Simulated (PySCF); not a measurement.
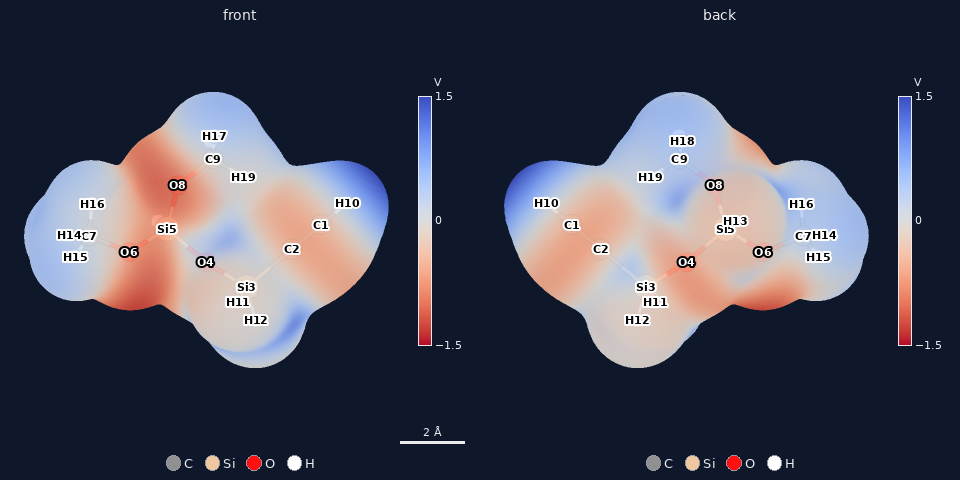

C₄H₁₀O₃Si₂ (SMILES C#C[SiH2]O[SiH](OC)OC). The molecular electrostatic potential painted on the density surface at 0.001 e/bohr³, seen from the front and from behind; the colour scale runs from red (negative) to blue (positive).

Geometry: GFN2-xTB.

Method: PBE0/pcSseg-1, SCF density, gas phase, non-relativistic in PySCF 2.14.0.

```xyz
19

C     3.1668    2.2407   -0.3800
C     2.8671    1.1085   -0.1063
Si    2.3911   -0.6374    0.3200
O     0.9188   -0.9289   -0.2878
Si   -0.6853   -0.7910   -0.3626
O    -1.2554   -1.7947    0.7598
C    -2.5886   -2.0066    1.1201
O    -1.2215    0.6949    0.0045
C    -0.7929    1.9132   -0.5349
H     3.4313    3.2313   -0.6201
H     2.3883   -0.7696    1.7769
H     3.2561   -1.5763   -0.3934
H    -1.0139   -1.1733   -1.7298
H    -3.0949   -2.6016    0.3560
H    -2.5986   -2.5513    2.0650
H    -3.1189   -1.0607    1.2379
H    -1.2083    2.7137    0.0785
H    -1.1488    2.0218   -1.5621
H     0.2979    1.9763   -0.5311
```

**Which sites attract a positive test charge, and which a negative one?**

A positive charge is drawn to the negative regions and a negative charge to the positive ones. The most negative region (about −1.2 V, or −28 kcal/mol for a unit charge) lies over O6, the most positive (about +1.4 V, or +32 kcal/mol for a unit charge) over H10. O6 is a likely acceptor of a hydrogen bond.

Run time: the PBE0/pcSseg-1 NMR shielding run behind this (19 atoms in its input) took 54 s of wall time on one thread of Arm Neoverse V1, with a peak memory of 1.1 GiB. The host was shared with other jobs, which can slow a run.
